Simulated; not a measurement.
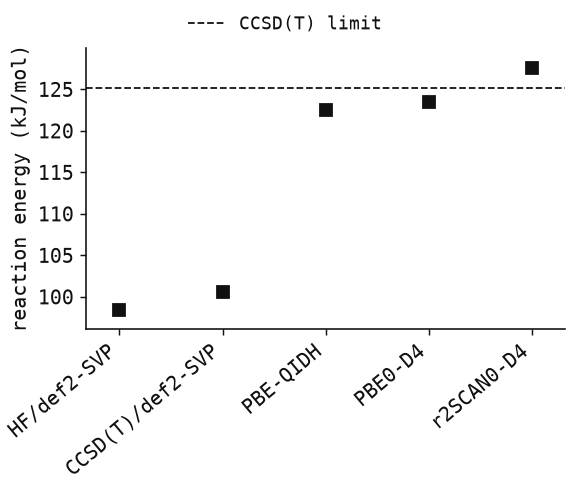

Electronic reaction energy of SiNH₂Cl (N[Si]Cl) [singlet] + H₂ ([H][H]) → SiNH₃ (N[SiH]) [singlet] + HCl (Cl) (SMILES in brackets) at several levels (functionals in def2-TZVPP unless a basis is named), isolated molecules at PBE0-D4 triple-zeta geometries, minima by their frequencies, no zero-point or thermal terms. The line is frozen-core CCSD(T) at the basis limit (scheme: direct). PBE-QIDH holds a correlation term that converges slowly with the basis, so part of the distance to the limit is basis error. No dispersion term is added to PBE-QIDH. The distance of HF/def2-SVP and CCSD(T)/def2-SVP to the limit includes basis error. The limit lies 9.9 kJ/mol from CCSD(T)/def2-TZVPP, so the line itself is uncertain by a part of that.

What do zero-point energy and temperature add?

Answer. Zero-point change 6.3 kJ/mol; at 298.15 K and 1 bar the CCSD(T) limit plus thermal terms gives an enthalpy of reaction of 129.3 and a free energy of 123.5 kJ/mol (harmonic PBE0-D4 modes, ideal gas).

What range do the values span, the line included?

Answer. From 98.4 kJ/mol (HF/def2-SVP) to 127.6 kJ/mol (r2SCAN0-D4).
